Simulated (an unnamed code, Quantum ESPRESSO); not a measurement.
# AlPt in the L11 ordering: electron–phonon coupling with Quantum ESPRESSO

What λ does ph.x give for AlPt in the L11 ordering, and how does it hang on the broadening? The first relaxation steps of the session are not shown, so no cell shown is the starting entry, unless a step says so.

Calculated with the unnamed code and Quantum ESPRESSO 7.5; DFT PBEsol, scalar-relativistic, plane waves, PAW, in the first sound run; inputs show where later runs differ.

The structure was built from a prototype and need not be the compound's stable phase.

## (1) The cell after earlier relaxation steps

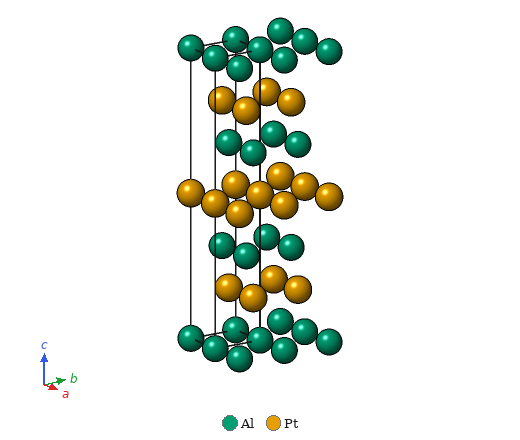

The starting structure, seen slightly off an axis (aluminium teal, platinum orange). 2×2×1 cells are drawn. This picture shows the conventional cell, with its axes. Some periodic images of atoms are drawn too.

## (2) Tight relaxation

Residual forces and stress shift phonon frequencies, so the cell is relaxed again, with tight thresholds and the mesh and smearing of this input. Earlier relaxation steps are not shown.

Contents of input.yaml:

```yaml
crystal:
  lattice:
    - [3.7000806348, 1.6545787582, 1.6545787582]
    - [1.6545787582, 3.7000806348, 1.6545787582]
    - [1.6545787582, 1.6545787582, 3.7000806348]
  atoms:
    - { symbol: Al, position: [0.0, 0.0, 0.0] }
    - { symbol: Pt, position: [0.5, 0.5, 0.5] }
kpoints:
  mp_grid: { grid: [12, 12, 12] }
hamiltonian:
  xc: pbesol
scf:
  occupations: { method: methfessel_paxton, width: 0.2 }
output:
  forces: true
  stress: true
  eigenvalues: true
relax:
  adjacent_minimum: "off"
  f_tol: 0.001
  max_steps: 60
  cell: { stress_tol: 0.01 }
```

On the command line:

```
$ dft run input.yaml --threads 4 --pin off --max-ram 8192MiB --backend cpu --events-out ev --progress --plain --runs-dir out
```

Numbers of over 12 decimals in the logs are rounded to 6 here.

The program printed:

```text
[the first part of the log is left out]
  E_xc         = -301.531603
  E_vxc        = -333.926689  (∫ρ·V_xc dr)
  E_paw        = -9771.189071  (= ΣΔE_a)
  E_vpaw       = -294.901856  (= ΣTr[D̂ρ^β])
  E_aug_tail   = 0.000195  (compensation charges beyond the density's cutoff)
  E_ewald      = -2327.484308
  E_core_change = 0.306120  (= ΣΔE_core)
  E_smearing   = -0.001531  (= −TS)
  E_closure    = 0.000000  (closes the sum)
  Σ components = -12909.940745   (vs F -12909.940745, Δ=0.00e0)
--- Forces (eV/Å), atoms counted from 1 ---
  atom   1  Al    -0.00000000    -0.00000000     0.00000000
  atom   2  Pt     0.00000000    -0.00000000     0.00000000
  max |Σ_I F_I| component: 5.47e-28 eV/Å
--- Stress (GPa, compression-positive) ---
        0.004255      -0.004613      -0.004613
       -0.004613       0.004255      -0.004613
       -0.004613      -0.004613       0.004255
  P = ⅓ Tr σ = 0.0043 GPa (0.043 kbar)
--- Band table (eV; the first three rows and the last of 189) ---
  k-point 0: bands = ["-82.1852", "-36.5236", "-36.2177", "-36.2177", "5.3000", "10.3120", "12.8489", "12.8489", "14.1980", "14.1980", "14.8937", "20.1770", "27.9824", "27.9824", "29.5896"]
  k-point 1: bands = ["-82.1844", "-36.5217", "-36.2333", "-36.2216", "5.4965", "10.4638", "12.7035", "13.0060", "13.4673", "14.1419", "15.7059", "20.2691", "26.5048", "27.5606", "28.8109"]
  k-point 2: bands = ["-82.1822", "-36.5166", "-36.2758", "-36.2322", "6.0690", "10.8427", "12.3448", "12.6946", "13.4522", "13.9987", "16.6940", "20.5904", "24.0339", "26.9278", "27.6042"]
  k-point 188: bands = ["-82.1852", "-36.5259", "-36.2179", "-36.2179", "7.7693", "7.9025", "12.2182", "12.8355", "12.8355", "14.3269", "14.3269", "24.8022", "27.9976", "27.9976", "29.8813"]
--- Relaxed structure (1 steps of the walk, 1 accepted, 1 SCFs on fresh bases) ---
  F+E_penalty+E_count = -12909.94074482 eV   max|allowed force component| = 2.651e-28 eV/Å   (the final SCF, on the basis selected at the relaxed cell)
  cell:  # Å, volume = 29.3272 Å³
    - [3.7000806348, 1.6545787582, 1.6545787582]
    - [1.6545787582, 3.7000806348, 1.6545787582]
    - [1.6545787582, 1.6545787582, 3.7000806348]
  atoms:
    - { symbol: Al, position: [0.0, 0.0, 0.0] }
    - { symbol: Pt, position: [0.500000, 0.500000, 0.500000] }
```

Run time: 3.2 s. Hardware: 4 threads of Arm Neoverse V1, shared host; peak memory 0.38 GiB; 11 s of CPU time.

Little changed from the start: no atom moved by 0.005 Å and no cell edge by 0.1 %.

Numbers from this step:

```yaml
pressure: 0.004255 GPa
volume_per_atom: 14.66 Å³
metallic_on_mesh: yes
gap_on_the_k_mesh: 0 eV
```

The largest force is now zero by symmetry and the largest stress component 0.0046 GPa.

## (3) Second program, ground state

ph.x needs a tightly converged ground state on the same k mesh; the cell is that of the step before.

This step: DFT PBEsol, scalar-relativistic, plane waves, GBRV ultrasoft pseudopotentials (Quantum ESPRESSO 7.5).

Contents of pw.in:

```
 &control
    calculation='scf',
    prefix='x',
    outdir='./tmp',
    pseudo_dir='./pseudo',
    tprnfor=.true.,
    tstress=.true.,
 /
 &system
    ibrav=0,
    nat=2,
    ntyp=2,
    ecutwfc=45.0,
    ecutrho=360.0,
    occupations='smearing',
    smearing='gaussian',
    degauss=0.01469973,
    nbnd=19,
 /
 &electrons
    conv_thr=1.0d-11,
    mixing_beta=0.5,
 /
ATOMIC_SPECIES
 Al     26.9815  Al.upf
 Pt    195.0840  Pt.upf
CELL_PARAMETERS angstrom
     3.700080635    1.654578758    1.654578758
     1.654578758    3.700080635    1.654578758
     1.654578758    1.654578758    3.700080635
ATOMIC_POSITIONS crystal
 Al     0.000000000   0.000000000   0.000000000
 Pt     0.500000000   0.500000000   0.500000000
K_POINTS automatic
 8 8 8 0 0 0
```

On the command line:

```
$ OMP_NUM_THREADS=1 mpirun -n 4 pw.x -nk 4 -in pw.in > pw.x.log
```

The program printed:

```text
Program PWSCF v.7.5

     This program is part of the open-source Quantum ESPRESSO suite
     for quantum simulation of materials; please cite
         "P. Giannozzi et al., J. Phys.:Condens. Matter 21 395502 (2009);
         "P. Giannozzi et al., J. Phys.:Condens. Matter 29 465901 (2017);
         "P. Giannozzi et al., J. Chem. Phys. 152 154105 (2020);
     in publications or presentations arising from this work. More details at

     Message from routine setup:
     using ibrav=0 with symmetry is DISCOURAGED, use correct ibrav instead

     G-vector sticks info
     --------------------
     sticks:   dense  smooth     PW     G-vecs:    dense   smooth      PW
     Sum        1223     615    209                22889     8091    1633

     Using Slab Decomposition

     bravais-lattice index     =            0
     lattice parameter (alat)  =       8.2730  a.u.
     unit-cell volume          =     197.9097 (a.u.)^3
     number of atoms/cell      =            2
     number of atomic types    =            2
     number of electrons       =        19.00
     number of Kohn-Sham states=           19
     kinetic-energy cutoff     =      45.0000  Ry
     charge density cutoff     =     360.0000  Ry
     scf convergence threshold =      1.0E-11
     mixing beta               =       0.5000
     number of iterations used =            8  plain     mixing
     Exchange-correlation= SLA  PW   PSX  PSC
                           (   1   4  10   8   0   0   0)

     celldm(1)=   8.273000  celldm(2)=   0.000000  celldm(3)=   0.000000
     celldm(4)=   0.000000  celldm(5)=   0.000000  celldm(6)=   0.000000

     crystal axes: (cart. coord. in units of alat)
               a(1) = (   0.845176   0.377940   0.377940 )
               a(2) = (   0.377940   0.845176   0.377940 )
               a(3) = (   0.377940   0.377940   0.845176 )

     reciprocal axes: (cart. coord. in units 2 pi/alat)
               b(1) = (  1.635028 -0.505220 -0.505220 )
               b(2) = ( -0.505220  1.635028 -0.505220 )
               b(3) = ( -0.505220 -0.505220  1.635028 )

     PseudoPot. # 1 for Al read from file:
     ./pseudo/Al.upf
     Pseudo is Ultrasoft + core correction, Zval =  3.0
     Using radial grid of  893 points,  3 beta functions with:
                l(1) =   0
                l(2) =   1
                l(3) =   2
     Q(r) pseudized with  8 coefficients,  rinner =    0.900   0.900   0.900
                                                       0.900   0.900

     PseudoPot. # 2 for Pt read from file:
     ./pseudo/Pt.upf
     Pseudo is Ultrasoft + core correction, Zval = 16.0
     Using radial grid of  985 points,  6 beta functions with:
                l(1) =   0
                l(2) =   0
                l(3) =   1
                l(4) =   1
                l(5) =   2
                l(6) =   2
     Q(r) pseudized with  8 coefficients,  rinner =    1.300   1.300   1.300
                                                       1.300   1.300

     atomic species   valence    mass     pseudopotential
     Al                3.00    26.98150     Al( 1.00)
     Pt               16.00   195.08400     Pt( 1.00)

     12 Sym. Ops., with inversion, found

   Cartesian axes

     site n.     atom                  positions (alat units)
         1        Al     tau(   1) = (   0.0000000   0.0000000   0.0000000  )
         2        Pt     tau(   2) = (   0.8005283   0.8005283   0.8005283  )

     number of k points=    65  Gaussian smearing, width (Ry)=  0.0147
                       cart. coord. in units 2pi/alat
        k(    1) = (   0.0000000   0.0000000   0.0000000), wk =   0.0039062
        k(    2) = (  -0.0631526  -0.0631526   0.2043785), wk =   0.0234375
        k(    3) = (  -0.1263051  -0.1263051   0.4087571), wk =   0.0234375
        k(    4) = (  -0.1894577  -0.1894577   0.6131356), wk =   0.0234375
        k(    5) = (   0.2526102   0.2526102  -0.8175142), wk =   0.0117188
        k(    6) = (  -0.1263051   0.1412260   0.1412260), wk =   0.0234375
        k(    7) = (  -0.1894577   0.0780734   0.3456045), wk =   0.0468750
        k(    8) = (  -0.2526102   0.0149209   0.5499831), wk =   0.0468750
        k(    9) = (   0.1894577   0.4569887  -0.8806667), wk =   0.0468750
        k(   10) = (   0.1263051   0.3938362  -0.6762882), wk =   0.0468750
        k(   11) = (   0.0631526   0.3306836  -0.4719096), wk =   0.0468750
        k(   12) = (   0.0000000   0.2675311  -0.2675311), wk =   0.0234375
        k(   13) = (  -0.2526102   0.2824520   0.2824520), wk =   0.0234375
        k(   14) = (  -0.3157628   0.2192994   0.4868305), wk =   0.0468750
        k(   15) = (   0.1263051   0.6613673  -0.9438193), wk =   0.0468750
        k(   16) = (   0.0631526   0.5982147  -0.7394407), wk =   0.0468750
[...]
k(   58) = (   0.7876724  -0.8175142  -0.2824520), wk =   0.0234375
        k(   59) = (   0.7876724  -0.5499831  -0.5499831), wk =   0.0234375
        k(   60) = (   0.2342203   0.2342203   0.2342203), wk =   0.0078125
        k(   61) = (   0.6762882   0.6762882  -1.1964295), wk =   0.0234375
        k(   62) = (   0.6131356   0.6131356  -0.9920509), wk =   0.0234375
        k(   63) = (   1.1183560  -0.7543616  -0.7543616), wk =   0.0234375
        k(   64) = (   1.0552035  -0.8175142  -0.5499831), wk =   0.0234375
        k(   65) = (  -0.3122938  -0.3122938  -0.3122938), wk =   0.0039062

     Dense  grid:    22889 G-vectors     FFT dimensions: (  50,  50,  50)

     Smooth grid:     8091 G-vectors     FFT dimensions: (  36,  36,  36)

     Initial potential from superposition of free atoms

     starting charge      18.4976, renormalised to      19.0000

     negative rho (up, down):  1.880E-01 0.000E+00
     Starting wfcs are   16 randomized atomic wfcs +    3 random wfcs

     Self-consistent Calculation

     iteration #  1     ecut=    45.00 Ry     beta= 0.50
     Davidson diagonalization with overlap
     ethr =  1.00E-02,  avg # of iterations =  5.5

     negative rho (up, down):  1.716E-01 0.000E+00

     total energy              =    -216.04272701 Ry
     estimated scf accuracy    <       2.77733283 Ry

     iteration #  2     ecut=    45.00 Ry     beta= 0.50
     Davidson diagonalization with overlap
     ethr =  1.00E-02,  avg # of iterations =  2.1

     negative rho (up, down):  1.759E-01 0.000E+00

     total energy              =    -217.04204608 Ry
     estimated scf accuracy    <       2.43149949 Ry

     iteration #  3     ecut=    45.00 Ry     beta= 0.50
     Davidson diagonalization with overlap
[...]
-37.0277 -36.9939 -36.8230   9.1290   9.8987  11.5488  12.0081  12.9347
    15.4500  17.2927  18.6051  22.4937  22.9269  25.6728  25.9134  26.2834
    28.1498  34.6901  37.8483

          k =-0.1263 0.1412 0.1412 (  1001 PWs)   bands (ev):

   -37.0524 -36.7996 -36.7742   5.3192  10.1533  12.0566  12.5666  12.7260
    13.6620  15.4716  20.3170  25.2059  26.2562  27.7774  29.5020  31.0694
    32.4140  33.4310  34.0687

          k =-0.1895 0.0781 0.3456 (  1001 PWs)   bands (ev):

   -37.0453 -36.8533 -36.7922   6.2069  10.6132  11.5191  11.9640  13.3043
    13.5189  16.1149  21.3040  22.8714  23.8634  27.9263  29.5813  29.6593
    30.8494  34.4040  36.2619

          k =-0.2526 0.0149 0.5500 (  1008 PWs)   bands (ev):

   -37.0351 -36.9258 -36.8207   7.7319  10.4691  11.5101  11.8830  12.8621
    14.6233  16.7478  19.5531  22.7215  23.1230  25.9926  26.6074  29.0830
    32.1712  33.6595  35.8411

          k = 0.1895 0.4570-0.8807 (  1006 PWs)   bands (ev):

[...]
29.1809  36.0069  36.3856

          k = 0.1263 0.3938-0.6763 (  1006 PWs)   bands (ev):

[...]
30.7307  35.7050  36.9304

          k = 0.0632 0.3307-0.4719 (  1009 PWs)   bands (ev):

[...]
33.0307  34.7881  35.6002

          k = 0.0000 0.2675-0.2675 (  1008 PWs)   bands (ev):

[...]
31.0861  33.9543  36.9975

          k =-0.2526 0.2825 0.2825 (  1008 PWs)   bands (ev):

[...]
32.5171  34.7031  34.7251

          k =-0.3158 0.2193 0.4868 (  1016 PWs)   bands (ev):

[...]
32.7702  33.9529  35.9427

          k = 0.1263 0.6614-0.9438 (  1016 PWs)   bands (ev):

[...]
32.5252  32.8921  36.2380

          k = 0.0632 0.5982-0.7394 (  1010 PWs)   bands (ev):

[...]
32.0365  34.5826  36.3583

          k = 0.0000 0.5351-0.5351 (  1010 PWs)   bands (ev):

[...]
k =-0.3789 0.4237 0.4237 (  1022 PWs)   bands (ev):

[...]
k = 0.0632 0.8657-1.0070 (  1012 PWs)   bands (ev):

[...]
k =-0.0000 0.8026-0.8026 (  1008 PWs)   bands (ev):

[...]
k = 0.5052-0.5649-0.5649 (  1030 PWs)   bands (ev):

[...]
k = 0.0781 0.0781 0.0781 (  1001 PWs)   bands (ev):

[...]
k = 0.0149 0.0149 0.2825 (   998 PWs)   bands (ev):

[...]
k =-0.0482-0.0482 0.4868 (   999 PWs)   bands (ev):

[...]
k = 0.3938 0.3938-0.9438 (  1013 PWs)   bands (ev):

[...]
k = 0.3307 0.3307-0.7394 (  1005 PWs)   bands (ev):

[...]
k = 0.2675 0.2675-0.5351 (  1009 PWs)   bands (ev):

[...]
k = 0.2044 0.2044-0.3307 (  1000 PWs)   bands (ev):

[...]
k =-0.0482 0.2193 0.2193 (   995 PWs)   bands (ev):

[...]
k =-0.1114 0.1561 0.4237 (  1006 PWs)   bands (ev):

[...]
k = 0.3307 0.5982-1.0070 (  1009 PWs)   bands (ev):

[...]
k = 0.2675 0.5351-0.8026 (  1014 PWs)   bands (ev):

[...]
k = 0.2044 0.4719-0.5982 (  1014 PWs)   bands (ev):

[...]
k =-0.1745 0.3605 0.3605 (  1007 PWs)   bands (ev):

[...]
k = 0.7096-0.6281-0.6281 (  1017 PWs)   bands (ev):

[...]
k = 0.6464-0.6912-0.4237 (  1008 PWs)   bands (ev):

[...]
k = 0.5833-0.7544-0.2193 (  1004 PWs)   bands (ev):

[...]
k = 0.5201-0.8175-0.0149 (  1008 PWs)   bands (ev):

[...]
k = 0.5833-0.4868-0.4868 (  1016 PWs)   bands (ev):

[...]
k = 0.5201-0.5500-0.2825 (  1015 PWs)   bands (ev):

[...]
k = 0.4570-0.3456-0.3456 (  1019 PWs)   bands (ev):

[...]
k = 0.1561 0.1561 0.1561 (  1009 PWs)   bands (ev):

[...]
k = 0.0930 0.0930 0.3605 (  1000 PWs)   bands (ev):

[...]
k = 0.5351 0.5351-1.0701 (  1003 PWs)   bands (ev):

[...]
k = 0.4719 0.4719-0.8657 (  1016 PWs)   bands (ev):

[...]
k = 0.4088 0.4088-0.6614 (  1009 PWs)   bands (ev):

[...]
k = 0.0298 0.2974 0.2974 (  1006 PWs)   bands (ev):

[...]
k = 0.4719 0.7394-1.1333 (  1005 PWs)   bands (ev):

[...]
k = 0.4088 0.6763-0.9289 (  1006 PWs)   bands (ev):

[...]
k = 0.3456 0.6131-0.7245 (  1013 PWs)   bands (ev):

[...]
k = 0.9140-0.6912-0.6912 (  1008 PWs)   bands (ev):

[...]
k = 0.8508-0.7544-0.4868 (  1007 PWs)   bands (ev):

[...]
k = 0.7877-0.8175-0.2825 (  1022 PWs)   bands (ev):

[...]
31.2019  32.8700  33.9829

          k = 0.7877-0.5500-0.5500 (  1018 PWs)   bands (ev):

[...]
31.7760  32.8660  33.6503

          k = 0.2342 0.2342 0.2342 (  1009 PWs)   bands (ev):

[...]
31.2545  32.5527  32.5527

          k = 0.6763 0.6763-1.1964 (  1001 PWs)   bands (ev):

[...]
30.9017  31.9211  32.2789

          k = 0.6131 0.6131-0.9921 (  1003 PWs)   bands (ev):

   -37.0435 -36.8806 -36.7945   8.1521   9.1079  11.7441  12.0743  13.3707
    13.6073  13.7690  20.7074  24.7496  25.2910  27.6661  29.5398  30.6781
    31.4419  32.5857  34.4005

          k = 1.1184-0.7544-0.7544 (  1007 PWs)   bands (ev):

   -37.0541 -36.7996 -36.7742   7.3604   8.1029  11.8674  12.1122  12.7060
    13.6992  13.7738  24.2889  25.4044  26.0241  28.4772  29.5692  31.1113
    31.3091  31.6861  32.4572

          k = 1.0552-0.8175-0.5500 (  1008 PWs)   bands (ev):

   -37.0466 -36.8533 -36.7923   8.0425   8.7444  11.6578  12.0383  13.3047
    13.6017  13.6334  22.3189  23.3015  26.7199  27.7637  30.0467  31.1469
    31.2112  32.0554  33.3440

          k =-0.3123-0.3123-0.3123 (  1000 PWs)   bands (ev):

   -37.0586 -36.7658 -36.7658   7.2944   7.4384  11.7642  12.3650  12.3650
    13.8676  13.8676  24.4133  27.6299  27.6299  29.2784  29.2784  29.7939
    29.8098  31.9229  31.9229

     the Fermi energy is    16.2598 ev

!    total energy              =    -217.33294276 Ry
     estimated scf accuracy    <          7.1E-13 Ry
     smearing contrib. (-TS)   =      -0.00070036 Ry
     internal energy E=F+TS    =    -217.33224240 Ry

     The total energy is F=E-TS. E is the sum of the following terms:
     one-electron contribution =     -63.08663448 Ry
     hartree contribution      =      44.56255784 Ry
     xc contribution           =     -61.05095940 Ry
     ewald contribution        =    -137.75720636 Ry

     convergence has been achieved in  12 iterations

     negative rho (up, down):  1.752E-01 0.000E+00

     Forces acting on atoms (cartesian axes, Ry/au):

     atom    1 type  1   force =     0.00000000    0.00000000    0.00000000
     atom    2 type  2   force =     0.00000000    0.00000000   -0.00000000

     Total force =     0.000000     Total SCF correction =     0.000000

     Computing stress (Cartesian axis) and pressure

     negative rho (up, down):  1.752E-01 0.000E+00
          total   stress  (Ry/bohr**3)                   (kbar)     P=       -6.76
  -0.00004595   0.00004230   0.00004230           -6.76        6.22        6.22
   0.00004230  -0.00004595   0.00004230            6.22       -6.76        6.22
   0.00004230   0.00004230  -0.00004595            6.22        6.22       -6.76

     Writing all to output data dir ./tmp/x.save/ :
     XML data file, charge density, pseudopotentials, collected wavefunctions

   JOB DONE.
```

Numbers from this step:

- pressure: -0.6760 GPa

With these potentials, mesh and smearing the cell is at -0.68 GPa.

(Part 1 of 5 ends here.)

[Logs are printed without paths, hosts, clocks, repeated set-up lines and the standing remarks that a program may print on its own settings, such as how far it seeks lower states.]

[Hosts, paths, dates, database ids (printed as entryN), source tags and the programs' standing remarks are cut or masked in the printed files.]
